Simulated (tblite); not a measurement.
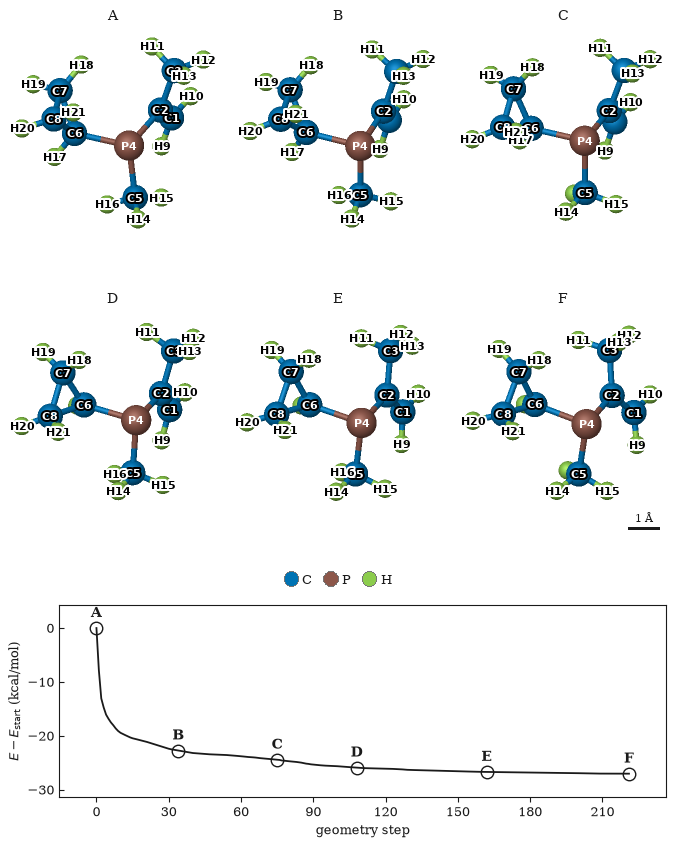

Frames of a relaxation of C₇H₁₃P, marked on the history of the run. Style: ball-and-stick. Shown at a tilt.

All numbers below come from GFN2-xTB geometry optimisation, gas phase in tblite 0.8.0. 

Describe the path.

The energy falls by 27.0 kcal/mol in 221 geometry steps. The largest move after the best rigid fit is that of H18, 1.53 Å. Largest moves by element: H 1.53 Å, C 0.85 Å, P 0.37 Å. Among the contacts that change: C3–H12 1.141 → 1.088 Å, C7–C8 1.536 → 1.493 Å, C5–H16 1.126 → 1.089 Å, C6–C8 1.537 → 1.502 Å. Bond angles that change, for instance: C2–P4–C6 113.7° → 97.7°, C5–P4–C6 107.6° → 96.8°, C8–C6–H17 108.8° → 117.3°. Among other motions, torsion angles change about C2–P4 by about 35°. From step 0 to 34: H17 moves most (0.49 Å), energy −22.7 kcal/mol. From step 34 to 75: H atoms move most (0.61 Å), energy −1.71 kcal/mol. From step 75 to 108: H18 moves most (0.70 Å), energy −1.46 kcal/mol. From step 108 to 162: H12 moves most (0.59 Å), energy −0.80 kcal/mol. From step 162 to 221: H11 moves most (0.64 Å), energy −0.32 kcal/mol.

| step | E − E(0), kcal/mol |
| --- | --- |
| 0 | 0.00 |
| 1 | -7.82 |
| 2 | -13.06 |
| 3 | -14.73 |
| 4 | -16.07 |
| 5 | -16.83 |
| 6 | -17.51 |
| 7 | -18.04 |
| 8 | -18.63 |
| 9 | -19.10 |
| 10 | -19.44 |
| 21 | -21.14 |
| 32 | -22.57 |
| 43 | -23.30 |
| 54 | -23.56 |
| 66 | -24.02 |
| 77 | -24.58 |
| 88 | -25.20 |
| 99 | -25.60 |
| 110 | -25.96 |
| 121 | -26.10 |
| 132 | -26.35 |
| 143 | -26.48 |
| 154 | -26.61 |
| 165 | -26.72 |
| 177 | -26.77 |
| 188 | -26.83 |
| 199 | -26.92 |
| 210 | -27.01 |
| 221 | -27.02 |

The GFN2-xTB geometry optimisation behind this (21 atoms in its input) took 1.8 s of wall time on one thread of Arm Neoverse V1, with a peak memory of 0.18 GiB. The host was shared, so the time is rough.
